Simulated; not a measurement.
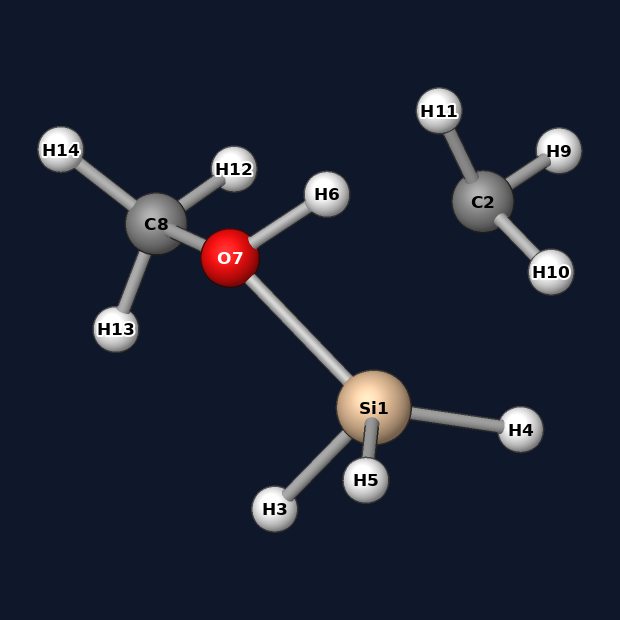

The questions are on Mulliken charges. The computed structure is the end point of a PBE0-D4/def2-TZVP saddle-point search. Level of theory: RKS PBE0-D4/def2-TZVP.

List the Mulliken charges.

| atom | value (e) |
| --- | --- |
| Si1 | 0.15 |
| C2 | −0.70 |
| H3 | −0.10 |
| H4 | −0.04 |
| H5 | −0.03 |
| H6 | 0.34 |
| O7 | −0.28 |
| C8 | −0.21 |
| H9 | 0.14 |
| H10 | 0.16 |
| H11 | 0.14 |
| H12 | 0.14 |
| H13 | 0.15 |
| H14 | 0.14 |

Mulliken values depend strongly on the basis set and can even reverse the polarity of a bond.

Time and hardware: the PBE0-D4/def2-TZVP vibrational analysis behind this (14 atoms in its input) took 97 s (wall time) on 8 threads of Arm Neoverse V2. The host was shared with other jobs. The program was a development build.
